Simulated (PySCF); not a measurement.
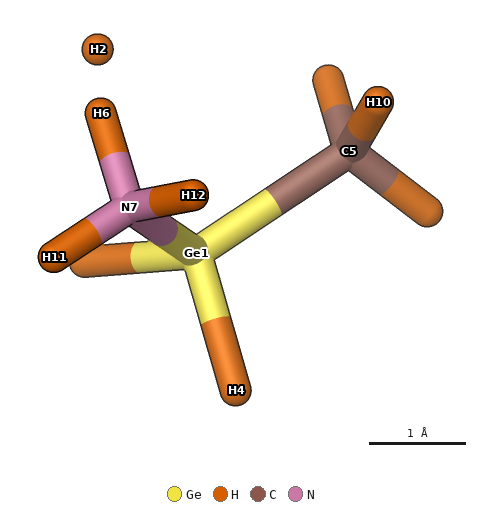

Figure 1. The structure (stick view, seen at a tilt; atoms are numbered from 1 in the order of the input). Sticks mark near contacts. Bond lengths as drawn: C–Ge 1.96 Å, C–H 1.08 to 1.09 Å, Ge–H 1.49 to 1.53 Å, Ge–N 1.99 Å and H–N 1.01 to 1.17 Å.

## Frequency calculation, with input and output: CH$_{9}$GeN

The run: frequency calculation of CH$_{9}$GeN. Method and program: RKS PBE0-D4/def2-SVP, density fitting (PySCF 2.14.0).

**The input**
```python
import json, numpy as np
from pyscf import gto, scf, dft, mp, cc
EV, BOHR = 27.211386245988, 0.529177210903
mol = gto.M(atom="""
Ge -0.819900 0.179400 0.028300
H 0.317700 -1.791800 -0.675100
H -1.906200 -0.724100 -0.439100
H -1.407200 1.595700 0.033300
C 0.213000 -0.098300 1.675200
H 0.608600 -0.730200 -1.325900
N 0.434800 0.414500 -1.495100
H -0.129800 0.560600 2.468700
H 0.124500 -1.129300 1.996300
H 1.263100 0.100000 1.480700
H 0.045500 0.635100 -2.403900
H 1.255900 0.988300 -1.343400
""", basis="def2-svp", charge=0, spin=0, max_memory=8670, verbose=0)
def mean_field(mol, dm=None):
    mf = dft.RKS(mol, xc="pbe0").density_fit()
    mf.conv_tol = 1e-9; mf.grids.level = 4
    mf.kernel(dm0=dm)
    if not mf.converged: mf = mf.newton().run(mf.mo_coeff, mf.mo_occ)
    assert mf.converged
    return mf
def d4(mol):
    from pyscf.dispersion.dftd4 import DFTD4Dispersion
    real = gto.M(atom=[(mol.atom_pure_symbol(i), mol.atom_coord(i)) for i in range(12)], unit='B', charge=mol.charge, spin=None, basis='def2-svp', verbose=0)
    r = DFTD4Dispersion(real, xc="pbe0", atm=True).get_dispersion(grad=True); return r["energy"], r["gradient"]
def energy_and_gradient(mol, dm=None):
    mf = mean_field(mol, dm); e, g = d4(mol)
    return mf, (mf.e_tot + e) * EV, (mf.nuc_grad_method().kernel()[:12] + g) * EV / BOHR
out = {}
from pyscf.hessian import thermo
mf = mean_field(mol); n = mol.natm; h = mf.Hessian().kernel(); x0 = mol.atom_coords()
for i in range(n):
    for a in range(3):
        g = []
        for s in (1, -1):
            x = x0.copy(); x[i, a] += s * 0.005; g.append(d4(mol.set_geom_(x, unit='B', inplace=False))[1])
        h[i, :, a, :] += (g[0] - g[1]) / 0.01
for i in range(n): h[i, i] -= h[i].sum(0)  # translational sum rule: the analytic Hessian lacks the grid's response
w = thermo.harmonic_analysis(mol, h, imaginary_freq=False)['freq_wavenumber']; r = w[w > 0] * 1.239842e-4; T = [298.15, 498.15, 698.15, 898.15]
print("Vibrations: " + " ".join(f"{a:.2f}" for a in w) + f" cm⁻¹, zero-point energy {r.sum() / 2:.6f} eV")
A = [r.sum() / 2 + 8.617333e-5 * t * np.log(1 - np.exp(-r / 8.617333e-5 / t)).sum() for t in T]
out.update(energy=(mf.e_tot + d4(mol)[0]) * EV, converged=True, hessian=(h.transpose(0, 2, 1, 3).reshape(3 * n, -1) * EV / BOHR**2).round(5).tolist(), temperatures=T, free_energy=A)
out['s2'] = mf.spin_square()[0]; out['nelec'] = mol.nelec
print(f"Total energy {out['energy']:.6f} eV, <S^2> {out['s2']:.4f}")
json.dump(out, open("out.json", "w"), default=float)
```

Run on 4 threads of Intel Xeon @ 2.50GHz, 180 GiB of memory available, shared host.

Launched with:
```bash
OMP_NUM_THREADS=4 python run.py
```

**Output**
```
Vibrations: -1065.96 -337.08 -225.40 155.13 305.74 437.08 483.84 512.55 587.61 596.25 664.30 773.40 798.76 808.13 818.48 875.62 1217.41 1257.09 1405.19 1408.26 1479.22 1577.77 1852.93 2192.49 2404.49 3189.54 3303.45 3331.94 3599.63 3715.55 cm⁻¹, zero-point energy 2.464301 eV
Total energy -59170.394237 eV, <S^2> 0.0000
```

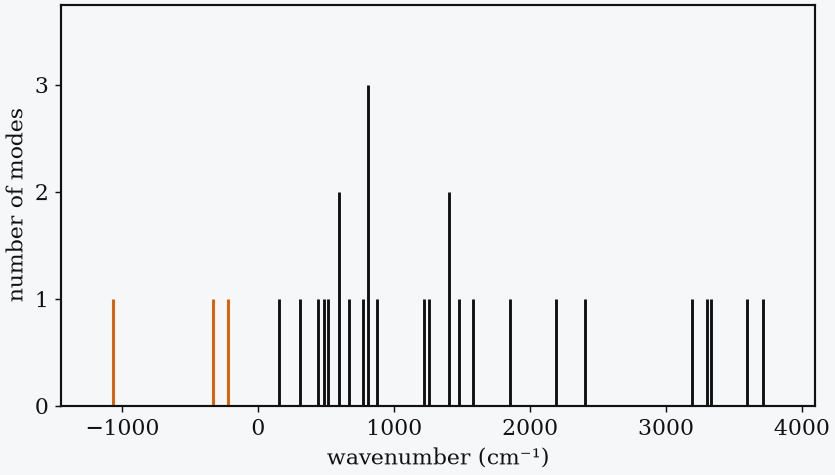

Figure 2. Harmonic vibrational wavenumbers from the force constants; neighbouring modes closer than 22 cm⁻¹ are counted in one stick, and imaginary ones are drawn at negative wavenumbers. 30 modes from 1066i to 3716 cm⁻¹, 3 imaginary beyond 8i (1066i, 337i, 225i cm⁻¹): not a minimum.

**Key numbers**

| quantity | value |
| --- | --- |
| outcome | converged |
| total energy | −59170.3942 eV |
| wall time | 4.8 min (CPU time 13 min) |
| peak memory | 1.4 GiB |
